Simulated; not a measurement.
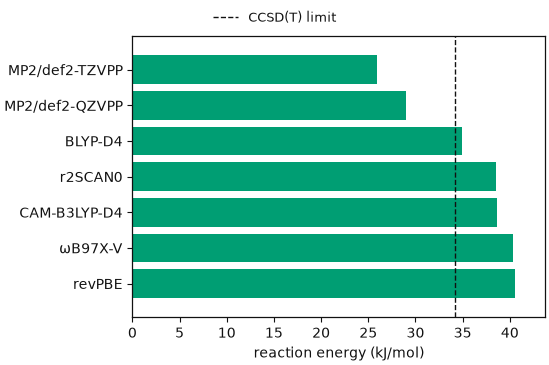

Electronic reaction energy of ZnClF ([F][Zn][Cl]) + C₂H₆O (CCO) → C₂H₅ClOZn (CC[O][Zn][Cl]) + HF (F) (SMILES in brackets) at several levels (functionals in def2-TZVPP unless a basis is named), isolated molecules at PBE0-D4 triple-zeta geometries, minima by their frequencies, no zero-point or thermal terms. The line is frozen-core CCSD(T) at the basis limit (MP2 extrapolated from triple and quadruple zeta, plus CCSD(T) less MP2 in a smaller set). Choice of cores on heavy atoms: Zn/Cu 3s3p. No dispersion term is added to r2SCAN0 and revPBE. The distance of MP2/def2-TZVPP and MP2/def2-QZVPP to the limit includes basis error.

> What do zero-point energy and temperature add?

Zero-point change −7.6 kJ/mol; at 298.15 K and 1 bar the CCSD(T) limit plus thermal terms gives an enthalpy of reaction of 29.9 and a free energy of 30.0 kJ/mol (harmonic PBE0-D4 modes, ideal gas).

> Give the values.

| level | kJ/mol | less CCSD(T) limit |
| --- | --- | --- |
| MP2/def2-TZVPP | 25.9 | −8.3 |
| MP2/def2-QZVPP | 29.0 | −5.2 |
| BLYP-D4 | 35.0 | 0.7 |
| r2SCAN0 | 38.6 | 4.3 |
| CAM-B3LYP-D4 | 38.7 | 4.4 |
| ωB97X-V | 40.3 | 6.1 |
| revPBE | 40.5 | 6.3 |
| CCSD(T) limit | 34.2 | 0.0 |

Note: no scalar relativity up to krypton; one conformer of each flexible molecule.
